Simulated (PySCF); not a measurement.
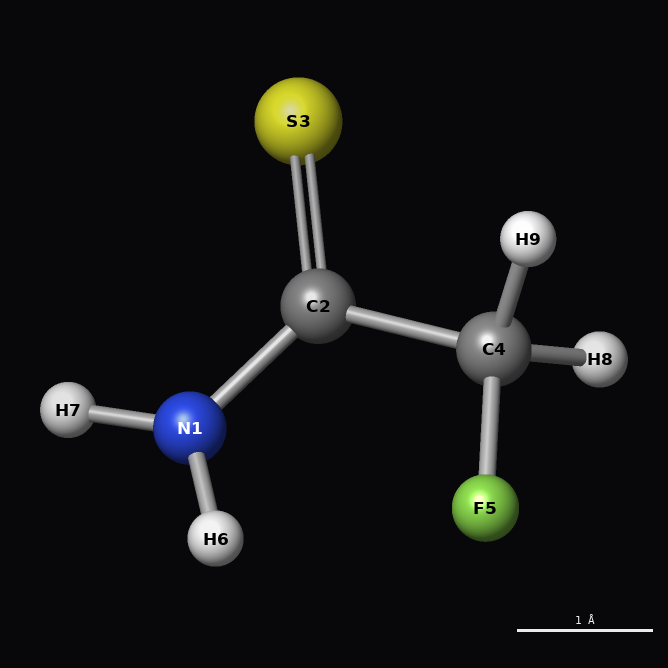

The view is orthographic, and the bar gives the scale. The computed structure is the end point of a PBE0-D3(BJ)/def2-SVP optimisation. No frequency run is at hand to confirm it as a minimum.

Give an XYZ file in the frame of the picture: x to the right, y up, z towards the viewer, origin at the mean of the atomic positions.

```xyz
9
C2H4FNS
N   -1.23  -0.49  -0.16
C   -0.28   0.42  -0.35
S   -0.42   1.79  -1.24
C    1.03   0.10   0.33
F    0.97  -1.09   1.03
H   -1.04  -1.31   0.40
H   -2.14  -0.36  -0.59
H    1.82   0.02  -0.44
H    1.29   0.92   1.01
```

Timing: the PBE0-D3(BJ)/def2-SVP geometry optimisation behind this (9 atoms in its input) took 24 s of wall time on one thread (processor not recorded).
